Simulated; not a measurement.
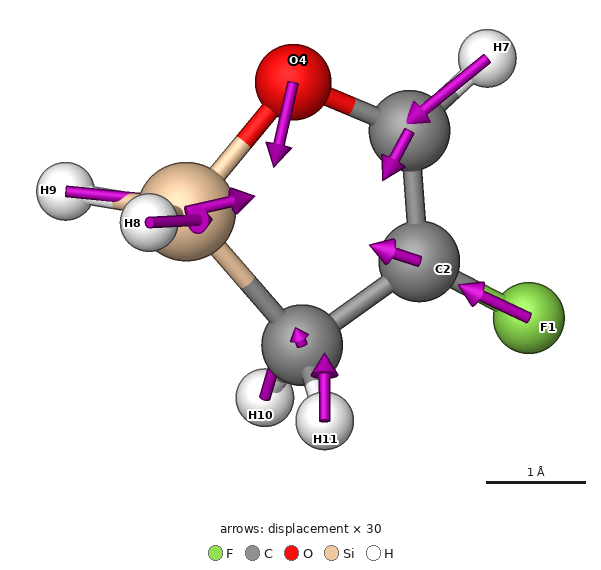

This is a relaxation of C3H5FOSi. The starting structure is drawn; purple arrows show the displacements, 30 times their true length. The two geometries are superimposed by the best rigid fit.

A ball-and-stick model, seen at a tilt.

The start comes from PBE-D4/def2-SVP.

Method: RKS PBE0-D4/def2-TZVP.

Input
```yaml
crystal:
  periodic: [false, false, false]
  atoms:
    - {symbol: F, position_ang: [1.494709, -0.028742, -2.038044]}
    - {symbol: C, position_ang: [0.803033, -0.128480, -0.883242]}
    - {symbol: C, position_ang: [1.173551, -0.953916, 0.123598]}
    - {symbol: O, position_ang: [0.400362, -0.983614, 1.265578]}
    - {symbol: Si, position_ang: [-0.916175, 0.115997, 1.061707]}
    - {symbol: C, position_ang: [-0.431843, 0.705978, -0.689164]}
    - {symbol: H, position_ang: [2.049861, -1.618390, 0.114645]}
    - {symbol: H, position_ang: [-2.218767, -0.624446, 1.140070]}
    - {symbol: H, position_ang: [-0.869094, 1.172867, 2.125534]}
    - {symbol: H, position_ang: [-0.213122, 1.795121, -0.743260]}
    - {symbol: H, position_ang: [-1.207015, 0.490526, -1.456922]}
basis:
  gaussian: {orbitals: def2-TZVP}
hamiltonian: {xc: pbe0, dispersion: d4}
relax: {f_tol: 0.005, max_steps: 150}
```

Run as
```bash
dft run in.yaml --threads 4 --pin off --events-out ev --progress --plain --max-ram 10444MiB
```

> What happened in the run?

The largest moves after the best rigid fit, 0.037 Å, are those of H7 and H9. By element the largest moves are H 0.037 Å, O 0.030 Å, F 0.028 Å, Si 0.025 Å, C 0.020 Å. Among the contacts that change: O4–Si5 1.727 → 1.681 Å, C2–C3 1.354 → 1.330 Å, Si5–C6 1.910 → 1.890 Å, C3–H7 1.100 → 1.081 Å. After 6 accepted moves (7 points after the start) the energy has fallen by 7.52 kJ/mol. Largest force component: 0.85 eV/Å at the start, 0.0024 eV/Å at the end. The line search rejected the trial step at point 3 of the run, counted from 0. Cost: 29 s on 4 threads of Arm Neoverse V2 (shared host).
